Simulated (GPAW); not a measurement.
# Atomisation calculation, with input and output: CHBFN

The run: atomisation calculation of CHBFN, SMILES N#CBF. Method and program: PBE/plane waves, scalar-relativistic datasets (GPAW 26.7.0).

The geometry comes from this level: GFN2-xTB.

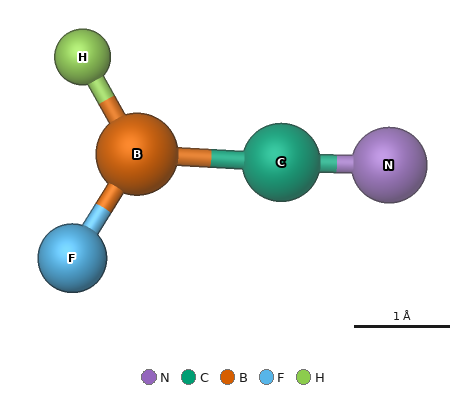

*The structure as given in the input (ball-and-stick view, seen on its broad side).*

## Summary

```tsv
quantity	value
outcome	converged
energy relative to the program's reference atoms	−30.9164 eV
atomisation energy	24.869 eV
HOMO	−8.87 eV
LUMO	−3.78 eV
dipole moment	2.29 D
hardware	1 thread of Intel Xeon @ 2.70GHz, 189 GiB of memory available, shared host
wall time	4.3 min
peak memory	1.6 GiB
```

Settings chosen away from the usual ones: smear set to fermi-dirac; width set to 0.2; solver set to davidson; niter set to 2; nbands set to 150%.

## Input (mol_atomise.py)
```python
from ase import Atoms
from ase.io import read
from gpaw import GPAW, PW

# Set up the molecule
atoms = read('mol.xyz')
atoms.set_cell([11.0, 11.0, 11.0])
atoms.center()

# GPAW settings
calc = GPAW(mode=PW(500),
            xc='PBE',
            occupations={'name': 'fermi-dirac', 'width': 0.2},
            nbands='150%',
            eigensolver={'name': 'davidson', 'niter': 2},
            maxiter=100,
            symmetry='off',
            txt='mol.txt')
atoms.calc = calc

xcs = ['BLYP', 'GGA_X_PBEINT+GGA_C_PBEINT', 'PW91', 'MGGA_X_R2SCAN+MGGA_C_R2SCAN', 'GGA_X_B88+GGA_C_PW91', 'GGA_X_B88+GGA_C_P86', 'GGA_X_N12+GGA_C_N12']
e = atoms.get_potential_energy()
e_mol = {'PBE': e}
for xc in xcs:
    e_mol[xc] = e + calc.get_xc_difference(xc)

# Free atoms in the same box, Hund's rule
e_atom = {}
for symbol in sorted(set(atoms.symbols)):
    atom = Atoms(symbol, cell=atoms.cell, pbc=atoms.pbc)
    atom.center()
    atom.calc = GPAW(mode=PW(500),
                     xc='PBE',
                     eigensolver={'name': 'davidson', 'niter': 2},
                     maxiter=150,
                     symmetry='off',
                     hund=True,
                     txt=f'{symbol}_atom.txt')
    e = atom.get_potential_energy()
    e_atom[symbol] = {'PBE': e}
    for xc in xcs:
        e_atom[symbol][xc] = e + atom.calc.get_xc_difference(xc)

atomisation = {xc: sum(e_atom[x][xc] for x in atoms.symbols) - e_mol[xc] for xc in e_mol}
for xc, de in atomisation.items():
    print(f'{xc:32} {de:9.3f} eV')
```

## File mol.xyz
```
5

N      0.685080    -1.291470     1.493550
C      0.305070    -0.584920     0.673820
B     -0.164870     0.388060    -0.413970
F     -1.225650     0.096520    -1.117250
H      0.400370     1.391810    -0.636160
```

Command:
```bash
python3 -u mol_atomise.py | tee mol_atomise.out
```

## Log
```
PBE                                 24.869 eV
BLYP                                24.260 eV
GGA_X_PBEINT+GGA_C_PBEINT           25.240 eV
PW91                                24.937 eV
MGGA_X_R2SCAN+MGGA_C_R2SCAN         24.052 eV
GGA_X_B88+GGA_C_PW91                24.301 eV
GGA_X_B88+GGA_C_P86                 24.792 eV
GGA_X_N12+GGA_C_N12                 24.201 eV
```

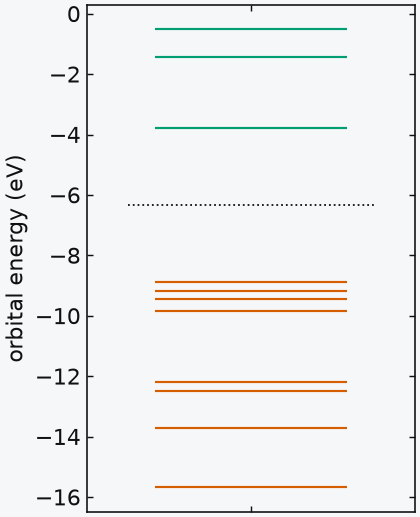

*Orbital energies near the frontier; the dotted line parts filled from empty levels, and levels within 0.02 eV of each other stand side by side.*

Highest filled −8.87 eV, lowest empty −3.78 eV, 5.09 eV apart.
